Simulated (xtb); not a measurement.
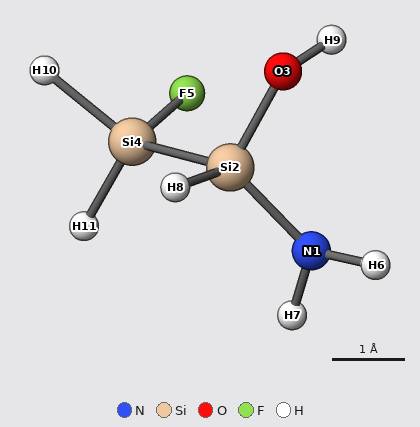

Fig. 1: The structure as given in the input (ball-and-stick view, seen at a tilt; atoms are numbered from 1 in the order of the input).

# Si2NH6OF: geometry relaxation (part 1 of 3)

- system: Si2NH6OF
- method: GFN2-xTB (xtb 6.7.1 later snapshot)

Input (mol.xyz):
```
11
start
N     -1.02298000     1.29188000    -0.56000000
Si    -0.21768000    -0.15791000    -0.75845000
O      1.02657000     0.03770000    -1.72266000
Si     0.41971000    -0.90866000     1.26068000
F      1.54420000     0.05449000     1.99850000
H     -1.22426000     1.98324000    -1.32119000
H     -1.74730000     1.45457000     0.24321000
H     -0.92320000    -1.16656000    -1.43923000
H      1.71254000     0.73796000    -1.54423000
H      1.17399000    -2.26260000     1.51392000
H     -0.58181000    -0.99314000     2.41914000
```

File .CHRG:
```
0
```

File .UHF:
```
0
```

File xcontrol:
```
$opt
   engine=lbfgs
$end
```

Machine: 1 thread of Arm Neoverse V2, 24 GiB of memory available, shared host.

Run as:
```bash
xtb mol.xyz --opt normal -I xcontrol > xtb.out 2> xtb.err
```

Output:
```
* xtb version 6.7.1
   ID    Z sym.   atoms
    1    7 N      1
    2   14 Si     2, 4
    3    8 O      3
    4    9 F      5
    5    1 H      6-11

           -------------------------------------------------
          |                Calculation Setup                |
           -------------------------------------------------

          program call               : xtb mol.xyz --opt normal -I xcontrol
          coordinate file            : mol.xyz
          omp threads                :                     1

           -------------------------------------------------
          |                 G F N 2 - x T B                 |
           -------------------------------------------------

      * Hamiltonian:
        H0-scaling (s, p, d)           1.850000    2.230000    2.230000
        zeta-weighting                 0.500000
      * Dispersion:
        s8                             2.700000
        a1                             0.520000
        a2                             5.000000
        s9                             5.000000
      * Repulsion:
        kExp                           1.500000    1.000000
        rExp                           1.000000
      * Coulomb:
        alpha                          2.000000
        third order                    shell-resolved
        anisotropic                    true
        a3                             3.000000
        a5                             4.000000
        cn-shift                       1.200000
        cn-exp                         4.000000
        max-rad                        5.000000

          ...................................................
          :                      SETUP                      :
          :.................................................:
          :  # basis functions                  38          :
          :  # atomic orbitals                  36          :
          :  # shells                           18          :
          :  # electrons                        32          :
          :  max. iterations                   250          :
          :  Hamiltonian                  GFN2-xTB          :
          :  restarted?                      false          :
          :  GBSA solvation                  false          :
          :  PC potential                    false          :
          :  electronic temp.          300.0000000     K    :
          :  accuracy                    1.0000000          :
          :  -> integral cutoff          0.2500000E+02      :
          :  -> integral neglect         0.1000000E-07      :
          :  -> SCF convergence          0.1000000E-05 Eh   :
          :  -> wf. convergence          0.1000000E-03 e    :
          :  Broyden damping             0.4000000          :
          :  net charge                          0          :
          :  unpaired electrons                  0          :
          ...................................................

 iter      E             dE          RMSdq      gap      omega  full diag
   1    -18.4049076 -0.184049E+02  0.635E+00    4.63       0.0  T
   2    -18.4570471 -0.521395E-01  0.347E+00    4.30       1.0  T
   3    -18.4605207 -0.347363E-02  0.174E+00    4.49       1.0  T
   4    -18.4618203 -0.129963E-02  0.856E-01    4.41       1.0  T
   5    -18.4616857  0.134667E-03  0.446E-01    4.49       1.0  T
   6    -18.4622204 -0.534708E-03  0.119E-01    4.45       1.0  T
   7    -18.4622291 -0.867121E-05  0.729E-02    4.45       1.0  T
   8    -18.4622371 -0.802783E-05  0.231E-02    4.45       1.3  T
   9    -18.4622374 -0.350842E-06  0.110E-02    4.45       2.7  T
  10    -18.4622375 -0.381935E-07  0.533E-03    4.45       5.7  T
  11    -18.4622375 -0.402554E-07  0.112E-03    4.45      26.9  T
  12    -18.4622375 -0.185960E-08  0.474E-04    4.44      63.6  T
  13    -18.4622375 -0.134211E-09  0.123E-04    4.44     245.1  T

   *** convergence criteria satisfied after 13 iterations ***

         #    Occupation            Energy/Eh            Energy/eV
      -------------------------------------------------------------
         1        2.0000           -0.8271682             -22.5084
       ...           ...                  ...                  ...
        10        2.0000           -0.4855823             -13.2134
        11        2.0000           -0.4805284             -13.0758
        12        2.0000           -0.4709639             -12.8156
        13        2.0000           -0.4558214             -12.4035
        14        2.0000           -0.4055118             -11.0345
        15        2.0000           -0.4006319             -10.9017
        16        2.0000           -0.3662232              -9.9654 (HOMO)
        17                         -0.2028733              -5.5205 (LUMO)
        18                         -0.1969806              -5.3601
        19                         -0.1409093              -3.8343
        20                         -0.1200143              -3.2658
        21                         -0.1102227              -2.9993
       ...                                ...                  ...
        36                          1.0056408              27.3649
      -------------------------------------------------------------
                  HL-Gap            0.1633499 Eh            4.4450 eV
             Fermi-level           -0.2845482 Eh           -7.7430 eV

 SCC (total)                   0 d,  0 h,  0 min,  0.005 sec
 SCC setup                      ...        0 min,  0.000 sec (  1.031%)
 Dispersion                     ...        0 min,  0.000 sec (  0.757%)
 classical contributions        ...        0 min,  0.000 sec (  0.113%)
 integral evaluation            ...        0 min,  0.001 sec ( 13.249%)
 iterations                     ...        0 min,  0.003 sec ( 59.858%)
 molecular gradient             ...        0 min,  0.001 sec ( 23.861%)
 printout                       ...        0 min,  0.000 sec (  0.967%)

         :::::::::::::::::::::::::::::::::::::::::::::::::::::
         ::                     SUMMARY                     ::
         :::::::::::::::::::::::::::::::::::::::::::::::::::::
         :: total energy             -18.341803124065 Eh    ::
         :: gradient norm              0.144326520742 Eh/a0 ::
         :: HOMO-LUMO gap              4.444977266929 eV    ::
         ::.................................................::
         :: SCC energy               -18.462224488255 Eh    ::
         :: -> isotropic ES            0.068630990042 Eh    ::
         :: -> anisotropic ES          0.003124428246 Eh    ::
         :: -> anisotropic XC          0.003114121924 Eh    ::
         :: -> dispersion             -0.006677454473 Eh    ::
         :: repulsion energy           0.120421364190 Eh    ::
         :: add. restraining           0.000000000000 Eh    ::
         :: total charge               0.000000000000 e     ::
         :::::::::::::::::::::::::::::::::::::::::::::::::::::

      -----------------------------------------------------------
     |                       L-ANC optimizer                     |
      -----------------------------------------------------------
          low memory version by Sebastian Ehlert

          ...................................................
          :                      SETUP                      :
          :.................................................:
          :   energy convergence        0.5000000E-05 Eh    :
          :   grad. convergence         0.1000000E-02 Eh/a0 :
          :   optimization log               true           :
          :   writing optlog all                1     steps :
          :   Hessian reset                    20     steps :
          :   maximium step len.        1.0000000     a0    :
          :   LBFGS images                     20           :
          ...................................................
 * calculating model hessian...
Using Lindh-Hessian (1995)
 Shifting diagonal of input Hessian by    1.0000000000000000E-002
 Lowest  eigenvalues of input Hessian
    0.000000    0.000000    0.000000    0.000000    0.000000    0.000000
    0.010292    0.011309    0.012314    0.014862    0.015922    0.020375
    0.026231    0.029102    0.034814    0.039438    0.048322    0.063672
 Highest eigenvalues
    0.766550    1.060936    1.183308    1.353182    1.633404    2.020672

........................................................................
.............................. CYCLE    1 ..............................
........................................................................

 iter      E             dE          RMSdq      gap      omega  full diag
   1    -18.4814763 -0.184815E+02  0.121E+00    4.50       0.0  T
   2    -18.4816684 -0.192118E-03  0.771E-01    4.47       1.0  T
   3    -18.4815549  0.113502E-03  0.176E-01    4.46       1.0  T
   4    -18.4816828 -0.127898E-03  0.159E-01    4.44       1.0  T
   5    -18.4817328 -0.499192E-04  0.603E-02    4.45       1.0  T
   6    -18.4817345 -0.173324E-05  0.317E-02    4.45       1.0  T
   7    -18.4817357 -0.121078E-05  0.154E-02    4.45       2.0  T
   8    -18.4817360 -0.308700E-06  0.685E-03    4.45       4.4  T
   9    -18.4817361 -0.505659E-07  0.159E-03    4.45      19.0  T
  10    -18.4817361 -0.183298E-08  0.280E-04    4.45     107.6  T
  11    -18.4817361 -0.657998E-10  0.123E-04    4.45     246.0  T
     SCC iter.                  ...        0 min,  0.002 sec
     gradient                   ...        0 min,  0.001 sec
 * total energy  :   -18.3586527 Eh     change       -0.1684959E-01 Eh
   gradient norm :     0.0581010 Eh/a0  converged?    E=F G=F D=F
   step length   :     0.3040784 a0

........................................................................
.............................. CYCLE    2 ..............................
........................................................................

 iter      E             dE          RMSdq      gap      omega  full diag
   1    -18.5028215 -0.185028E+02  0.771E-01    4.61       0.0  T
   2    -18.5029441 -0.122575E-03  0.543E-01    4.57       1.0  T
   3    -18.5029159  0.282232E-04  0.153E-01    4.56       1.0  T
   4    -18.5029599 -0.440573E-04  0.103E-01    4.54       1.0  T
   5    -18.5029768 -0.168789E-04  0.377E-02    4.55       1.0  T
   6    -18.5029786 -0.182120E-05  0.183E-02    4.55       1.7  T
   7    -18.5029789 -0.307023E-06  0.611E-03    4.55       4.9  T
   8    -18.5029790 -0.176438E-07  0.304E-03    4.55       9.9  T
   9    -18.5029790 -0.674170E-08  0.115E-03    4.55      26.2  T
  10    -18.5029790 -0.931706E-09  0.324E-04    4.55      93.0  T
  11    -18.5029790 -0.112184E-09  0.131E-04    4.55     229.7  T
     SCC iter.                  ...        0 min,  0.002 sec
     gradient                   ...        0 min,  0.001 sec
 * total energy  :   -18.3607411 Eh     change       -0.2088429E-02 Eh
   gradient norm :     0.0336604 Eh/a0  converged?    E=F G=F D=F
   step length   :     0.2962351 a0

........................................................................
.............................. CYCLE    3 ..............................
........................................................................

 iter      E             dE          RMSdq      gap      omega  full diag
   1    -18.4941218 -0.184941E+02  0.495E-01    4.47       0.0  T
   2    -18.4941414 -0.195644E-04  0.333E-01    4.47       1.0  T
   3    -18.4941400  0.140380E-05  0.675E-02    4.46       1.0  T
   4    -18.4941453 -0.529833E-05  0.360E-02    4.46       1.0  T
   5    -18.4941501 -0.476788E-05  0.129E-02    4.46       2.3  T
   6    -18.4941502 -0.159743E-06  0.595E-03    4.46       5.1  T
   7    -18.4941502 -0.110300E-07  0.220E-03    4.46      13.7  T
   8    -18.4941502 -0.207166E-08  0.155E-03    4.46      19.4  T
   9    -18.4941502 -0.183370E-08  0.279E-04    4.46     108.0  T
  10    -18.4941502 -0.736620E-10  0.978E-05    4.46     308.4  T
     SCC iter.                  ...        0 min,  0.002 sec
     gradient                   ...        0 min,  0.001 sec
 * total energy  :   -18.3619968 Eh     change       -0.1255702E-02 Eh
   gradient norm :     0.0104999 Eh/a0  converged?    E=F G=F D=F
   step length   :     0.1959631 a0

........................................................................
.............................. CYCLE    4 ..............................
........................................................................
```

Timing: the xtb run behind this (11 atoms in its input) took 0.06 s on one thread of Arm Neoverse V2. The machine was shared with other jobs, which can slow a run.
